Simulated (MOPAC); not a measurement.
**PM6-D3H4X run of BClF (SMILES F[B]Cl)**

What is the vertical ionisation energy of BClF at PM6-D3H4X? 

The calculation is run with MOPAC 23.2.5.

10 further runs of the same task are left out: 10 set aside as unsound or not needed.

**1. The molecule**

BClF: 3 atoms, total charge 0, spin state doublet. SMILES: `F[B]Cl`. The shape was relaxed beforehand at PM6-D3H4X.

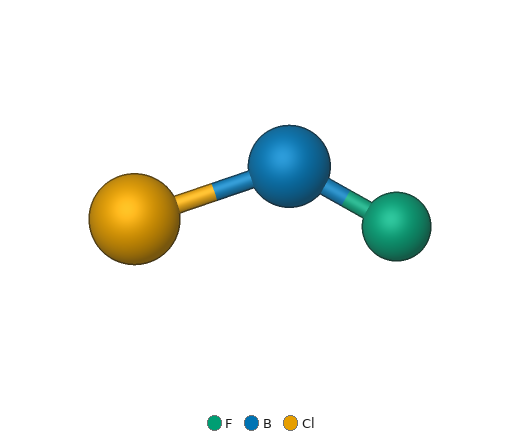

The structure, seen from a chosen angle (fluorine teal, boron blue, chlorine amber).

**2. The harmonic vibrations at PM6-D3H4X**

mol.mop

```
pm6-d3h4x uhf doublet thermo(298,398,100) force aux(precision=6) threads=1
job BClF

F      0.509322 +1     1.174677 +1     0.371699 +1
B     -0.294145 +1     0.284028 +1    -0.116696 +1
Cl    -0.160588 +1    -1.429143 +1    -0.255796 +1
```

On the command line:

```console
$ mopac mol.mop
```

mol.out:

```text
MOPAC v23.2.5
PM6-D3H4X CALCULATION RESULTS

 *  PM6-D3H4   - CORRECT DISPERSION AND HYDROGEN BOND TERMS USING THE D3H4 METHOD
 *  DOUBLET    - SPIN STATE DEFINED AS A DOUBLET
 *  UHF        - UNRESTRICTED HARTREE-FOCK CALCULATION
 *  FORCE      - FORCE CALCULATION SPECIFIED
 *  THREADS=1  - MULTI-THREADING NOT USED
 *  AUX        - OUTPUT AUXILIARY INFORMATION
 *  THERMO     - THERMODYNAMIC QUANTITIES TO BE CALCULATED
pm6-d3h4x uhf doublet thermo(298,398,100) force aux(precision=6) threads=1
 job BClF

   ATOM   CHEMICAL          X               Y               Z
  NUMBER   SYMBOL      (ANGSTROMS)     (ANGSTROMS)     (ANGSTROMS)

     1       F          0.50932200  *   1.17467700  *   0.37169900  *
     2       B         -0.29414500  *   0.28402800  *  -0.11669600  *
     3      Cl         -0.16058800  *  -1.42914300  *  -0.25579600  *

          CARTESIAN COORDINATES

    NO.       ATOM           X           Y           Z

     1         F          0.5093      1.1747      0.3717
     2         B         -0.2941      0.2840     -0.1167
     3        Cl         -0.1606     -1.4291     -0.2558

           Empirical Formula: F B Cl  =     3 atoms

      MOLECULAR POINT GROUP   :   Cs

 DOUBLET STATE CALCULATION

          UHF CALCULATION, NO. OF ALPHA ELECTRONS =    9
                           NO. OF BETA  ELECTRONS =    8

          HEAT OF FORMATION =     -80.704359 KCALS/MOLE

          CARTESIAN COORDINATE DERIVATIVES

   NUMBER  ATOM         X            Y            Z

     1       F     -0.001541     0.001100     0.000000
     2       B      0.001240    -0.002458     0.000000
     3      Cl      0.000301     0.001359     0.000000

 DIPOLE           X         Y         Z       TOTAL
 POINT-CHG.     0.561    -1.125     0.000     1.257
 HYBRID        -0.625     0.421     0.000     0.754
 SUM           -0.065    -0.704     0.000     0.707

          GRADIENT NORM =   0.00362

          MOLECULAR WEIGHT =   65.26

          ROTATIONAL CONSTANTS IN CM(-1)

          A =    5.34823052   B =    0.17157937   C =    0.16624595

           PRINCIPAL MOMENTS OF INERTIA IN UNITS OF 10**(-40)*GRAM-CM**2

          A =        5.2340   B =      163.1475   C =      168.3816

          ORIENTATION OF MOLECULE IN FORCE CALCULATION

    NO.       ATOM         X         Y         Z

     1          F      -1.5416   -0.6988    0.0000
     2          B      -0.2465   -0.6988    0.0000
     3         Cl       0.9013    0.5876    0.0000

    FIRST DERIVATIVES WILL BE USED IN THE CALCULATION OF SECOND DERIVATIVES

          ESTIMATED TIME TO COMPLETE CALCULATION =        0.14 SECONDS

    FOR POINT-GROUP Cs   THERE ARE   2 UNIQUE SYMMETRY FUNCTIONS.

 STEP:   1 TIME =     0.00 SECS, INTEGRAL =      0.00 TIME LEFT: 172800.00
 STEP:   2 TIME =     0.01 SECS, INTEGRAL =      0.01 TIME LEFT: 172799.99
 STEP:   3 TIME =     0.00 SECS, INTEGRAL =      0.01 TIME LEFT: 172799.99
 STEP:   4 TIME =     0.01 SECS, INTEGRAL =      0.02 TIME LEFT: 172799.98
 STEP:   5 TIME =     0.00 SECS, INTEGRAL =      0.02 TIME LEFT: 172799.98
 STEP:   6 TIME =     0.01 SECS, INTEGRAL =      0.02 TIME LEFT: 172799.98
 STEP:   7 TIME =     0.01 SECS, INTEGRAL =      0.03 TIME LEFT: 172799.97
 STEP:   8 TIME =     0.00 SECS, INTEGRAL =      0.03 TIME LEFT: 172799.97
 STEP:   9 TIME =     0.01 SECS, INTEGRAL =      0.04 TIME LEFT: 172799.96

(To convert to Hartree/Bohr^2, multiply by (10^(-21) x N x a0^2)/(4.184 x 627.51) =  0.0642)

           FORCE MATRIX IN MILLIDYNES/ANGSTROM

                  F  1       B  2      Cl  3
 ------------------------------------------
     F    1   7.097365
     B    2   6.557474   8.402288
    Cl    3   0.713866   3.051217   3.665648

          HEAT OF FORMATION =     -80.704359 KCALS/MOLE

          ZERO POINT ENERGY       3.377 KCAL/MOL

           NORMAL COORDINATE ANALYSIS (Total motion = 1 Angstrom)

   Root No.       1         2         3

                 1 A'      2 A'      3 A'

                 306.8     711.5    1343.6

           1   -0.2168    0.2329   -0.3163
           2   -0.2865    0.0021   -0.0009
           3    0.0000    0.0000   -0.0000
           4   -0.2207    0.0784    0.6384
           5    0.3973    0.5389    0.0958
           6   -0.0000   -0.0000    0.0000
           7    0.1834   -0.1487   -0.0251
           8    0.0324   -0.1654   -0.0287
           9    0.0000    0.0000    0.0000

           MASS-WEIGHTED COORDINATE ANALYSIS (NORMAL COORDINATES)

   Root No.       1         2         3

                 1 A'      2 A'      3 A'

                 306.8     711.5    1343.6

           1   -0.3885    0.4148   -0.5426
           2   -0.5134    0.0037   -0.0016
           3    0.0000    0.0000   -0.0000
           4   -0.2983    0.1053    0.8260
           5    0.5371    0.7239    0.1240
           6   -0.0000   -0.0000    0.0000
           7    0.4491   -0.3618   -0.0589
           8    0.0793   -0.4024   -0.0673
           9    0.0000    0.0000    0.0000

          DESCRIPTION OF VIBRATIONS

 VIBRATION          1    1A'         ATOM PAIR     ENERGY CONTRIBUTION    RADIAL
 FREQUENCY           306.77         B 2 -- Cl3         +61.3% (116.0%)      3.2%
 TRANSITION DIPOLE   1.1584         F 1 -- B 2         +38.7% ( 92.2%)      0.7%
 TRAVEL (Ang.)       0.1862
 REDUCED MASS        6.3387
 EFFECTIVE MASS     21.3407
 FORCE CONSTANT      0.3515

 VIBRATION          2    2A'         ATOM PAIR     ENERGY CONTRIBUTION    RADIAL
 FREQUENCY           711.52         B 2 -- Cl3         +62.8% ( 93.3%)     89.2%
 TRANSITION DIPOLE   3.7260         F 1 -- B 2         +37.2% ( 71.8%)     15.6%
 TRAVEL (Ang.)       0.1190
 REDUCED MASS        6.6978
 EFFECTIVE MASS     18.2208
 FORCE CONSTANT      1.9978

 VIBRATION          3    3A'         ATOM PAIR     ENERGY CONTRIBUTION    RADIAL
 FREQUENCY          1343.62         F 1 -- B 2         +65.7% ( 99.2%)     99.2%
 TRANSITION DIPOLE   6.2920         B 2 -- Cl3         +34.3% ( 71.7%)     65.3%
 TRAVEL (Ang.)       0.0852
 REDUCED MASS        6.9095
 EFFECTIVE MASS     13.1412
 FORCE CONSTANT      7.3493

      SYMMETRY NUMBER FOR POINT-GROUP Cs  =  1

          SYSTEM IS A GROUND STATE

 job BClF

          MOLECULE IS NOT LINEAR

          THERE ARE  3 GENUINE VIBRATIONS IN THIS SYSTEM
          THIS THERMODYNAMICS CALCULATION IS LIMITED TO
          MOLECULES WHICH HAVE NO INTERNAL ROTATIONS

                    CALCULATED THERMODYNAMIC PROPERTIES
                                          *
   TEMP. (K)   PARTITION FUNCTION   H.O.F.    ENTHALPY  HEAT CAPACITY ENTROPY
                                   KCAL/MOL   CAL/MOLE    CAL/K/MOL  CAL/K/MOL

 298.00  VIB.     0.1339D+01                   331.7094     2.5949     1.6939
         ROT.     0.1353D+05                   888.2803     2.9808    21.8839
         INT.     0.1812D+05                  1219.9897     5.5757    23.5778
         TRA.     0.5097D+27                  1480.4672     4.9680    38.4436
         TOT.                      -80.704    2700.4569    10.5438    62.0214

 298.00  VIB.     0.1339D+01                   331.7094     2.5949     1.6939
         ROT.     0.1353D+05                   888.2803     2.9808    21.8839
         INT.     0.1812D+05                  1219.9897     5.5757    23.5778
         TRA.     0.5097D+27                  1480.4672     4.9680    38.4436
         TOT.                      -80.704    2700.4569    10.5438    62.0214

 398.00  VIB.     0.1628D+01                   630.1001     3.3426     2.5521
         ROT.     0.2088D+05                  1186.3609     2.9808    22.7465
         INT.     0.3400D+05                  1816.4611     6.3234    25.2985
         TRA.     0.7867D+27                  1977.2682     4.9680    39.8812
         TOT.                      -79.611    3793.7293    11.2914    65.1797

   *: NOTE: HEATS OF FORMATION ARE RELATIVE TO THE
            ELEMENTS IN THEIR STANDARD STATE AT 298K
              (=  Standard Enthalpy of Formation).

            Hvib:  Zero-point energy is not included.
                   frequencies of less than zero cm-1 are not included.
            Hrot = (3/2)RT
            Htra = (3/2)RT + pV = (5/2)RT

            Heat capacity is Cp, not Cv

           FORCE CONSTANT IN CARTESIAN COORDINATES (Millidynes/A)

    ATOM   CHEMICAL       X               Y               Z
   NUMBER   SYMBOL  FORCE CONSTANT  FORCE CONSTANT  FORCE CONSTANT

      1       F        7.083240        0.277717        0.001271
      2       B        7.933517        2.039356        0.008565
      3      Cl        1.910759        1.895920        0.001897

 *                    *
 * JOB ENDED NORMALLY *
 *                    *

 TOTAL JOB TIME:             0.05 SECONDS

 == MOPAC DONE ==
```

Run time: 0.06 s. Hardware: 1 thread of Arm Neoverse V1, shared host.

**3. The singlet cation: a single-point energy at PM6-D3H4X**

job.mop

```
PM6-D3H4X 1SCF CHARGE=1 DISP AUX(PRECISION=9) THREADS=1
BClF charge 1

F      0.509322 +1     1.174677 +1     0.371699 +1
B     -0.294145 +1     0.284028 +1    -0.116696 +1
Cl    -0.160588 +1    -1.429143 +1    -0.255796 +1
```

On the command line:

```console
$ mopac job.mop
```

job.out:

```text
MOPAC v23.2.5
PM6-D3H4X CALCULATION RESULTS

 *  PM6-D3H4   - CORRECT DISPERSION AND HYDROGEN BOND TERMS USING THE D3H4 METHOD
 *
 *
 *
 *                 CHARGE ON SYSTEM = +1
 *
 *
 *
 *  1SCF       - DO 1 SCF AND THEN STOP
 *  THREADS=1  - MULTI-THREADING NOT USED
 *  AUX        - OUTPUT AUXILIARY INFORMATION
 *  DISP       - PRINT DISPERSION AND HYDROGEN BOND ENERGIES
PM6-D3H4X 1SCF CHARGE=1 DISP AUX(PRECISION=9) THREADS=1
 BClF charge 1

   ATOM   CHEMICAL          X               Y               Z
  NUMBER   SYMBOL      (ANGSTROMS)     (ANGSTROMS)     (ANGSTROMS)

     1       F          0.50932200  *   1.17467700  *   0.37169900  *
     2       B         -0.29414500  *   0.28402800  *  -0.11669600  *
     3      Cl         -0.16058800  *  -1.42914300  *  -0.25579600  *

          CARTESIAN COORDINATES

    NO.       ATOM           X           Y           Z

     1         F          0.5093      1.1747      0.3717
     2         B         -0.2941      0.2840     -0.1167
     3        Cl         -0.1606     -1.4291     -0.2558

           Empirical Formula: F B Cl  =     3 atoms

      MOLECULAR POINT GROUP   :   Cs

      RHF CALCULATION, NO. OF DOUBLY OCCUPIED LEVELS = 8

 -------------------------------------------------------------------------------
 PM6-D3H4X 1SCF CHARGE=1 DISP AUX(PRECISION=9) THREADS=1
 BClF charge 1

     1SCF WAS SPECIFIED, SO BFGS WAS NOT USED
     SCF FIELD WAS ACHIEVED

                              PM6-D3H4X CALCULATION

          FINAL HEAT OF FORMATION =        118.83671 KCAL/MOL =     497.21280 KJ/MOL

          TOTAL ENERGY            =     -17835.28040 KCAL/MOL = ELECTRONIC ENERGY + CORE-CORE REPULSION
          ENERGY OF ATOMS         =      17954.12219 KCAL/MOL
                              SUM =        118.84179 KCAL/MOL
          DISPERSION ENERGY       =         -0.00508 KCAL/MOL
                              SUM =        118.83671 KCAL/MOL = FINAL HEAT OF FORMATION

          TOTAL ENERGY            =       -773.41096 EV
          ELECTRONIC ENERGY       =      -1304.56426 EV
          CORE-CORE REPULSION     =        531.15330 EV
          COSMO AREA              =         82.75 SQUARE ANGSTROMS
          COSMO VOLUME            =         65.34 CUBIC ANGSTROMS

          IONIZATION POTENTIAL    =         18.100981 EV
          HOMO LUMO ENERGIES (EV) =        -18.101 -8.535
          NO. OF FILLED LEVELS    =          8
          MOLECULAR WEIGHT        =         65.2614         POINT GROUP:  Cs

          MOLECULAR DIMENSIONS (Angstroms)

            Atom       Atom       Distance
           Cl     3    F     1     2.76087
            B     2   Cl     3     0.60345
            F     1    B     2     0.00000

          SCF CALCULATIONS        =          1

          WALL-CLOCK TIME         =      0.008 SECONDS
          COMPUTATION TIME        =      0.010 SECONDS

   ATOM   CHEMICAL          X               Y               Z
  NUMBER   SYMBOL      (ANGSTROMS)     (ANGSTROMS)     (ANGSTROMS)

     1       F          0.50932200  *   1.17467700  *   0.37169900  *
     2       B         -0.29414500  *   0.28402800  *  -0.11669600  *
     3      Cl         -0.16058800  *  -1.42914300  *  -0.25579600  *

                             CARTESIAN COORDINATES

   1    F        0.509322000     1.174677000     0.371699000
   2    B       -0.294145000     0.284028000    -0.116696000
   3   Cl       -0.160588000    -1.429143000    -0.255796000

           Empirical Formula: F B Cl  =     3 atoms

      MOLECULAR POINT GROUP   :   Cs

                  EIGENVALUES
 -49.18303 -32.11601 -25.00060 -23.35694 -23.27822 -21.63099 -18.18055 -18.10098
  -8.53490  -6.01150  -5.22649  -2.77106  77.36699  77.66874  77.68693  78.61453
  78.61486

              NET ATOMIC CHARGES AND DIPOLE CONTRIBUTIONS

  ATOM NO.   TYPE          CHARGE      No. of ELECS.   s-Pop       p-Pop       d-Pop
    1          F          -0.127464        7.1275     1.94802     5.17945
    2          B           0.994753        2.0052     0.93724     1.06800
    3         Cl           0.132711        6.8673     1.99441     4.86987     0.00300
 DIPOLE           X         Y         Z       TOTAL
 POINT-CHG.    -1.879     1.588    -0.708     2.559
 HYBRID        -0.475     0.357    -0.184     0.622
 SUM           -2.353     1.945    -0.892     3.180

          ATOMIC ORBITAL ELECTRON POPULATIONS

     Atom    s        px        py        pz      x^2-y^2     xz        z^2       yz        xy
    1  F   1.94802   1.63901   1.72489   1.81555
    2  B   0.93724   0.27220   0.54358   0.25223
    3 Cl   1.99441   1.84150   1.15619   1.87219   0.00125   0.00001   0.00042   0.00063   0.00069

 *                    *
 * JOB ENDED NORMALLY *
 *                    *

 TOTAL JOB TIME:             0.01 SECONDS

 == MOPAC DONE ==
```

Wall time 0.04 s (1 thread of Arm Neoverse V1, shared host).

**4. Results**

At PM6-D3H4X:

```
                                          quantity           value
               run 2, PM6-D3H4X: heat of formation  -80.7 kcal/mol
      run 2, PM6-D3H4X: lowest harmonic wavenumber        307 cm⁻¹
     run 2, PM6-D3H4X: highest harmonic wavenumber       1344 cm⁻¹
               run 2, PM6-D3H4X: zero-point energy     14.1 kJ/mol
                      singlet cation: total energy    -28.42233 Eh
                       singlet cation: HOMO energy       -18.10 eV
                       singlet cation: LUMO energy        -8.54 eV
                     singlet cation: HOMO–LUMO gap         9.57 eV
                 singlet cation: dispersion energy    -0.02 kJ/mol
                 singlet cation: heat of formation  118.8 kcal/mol
vertical ionisation energy (to the singlet cation)        8.653 eV
```

In words: Removing an electron at fixed nuclei costs 8.65 eV (835 kJ/mol). Only the singlet of the ionised species was computed; a triplet could lie lower. All 3 modes (run 2, PM6-D3H4X) are real, so the shape is a minimum at this level.
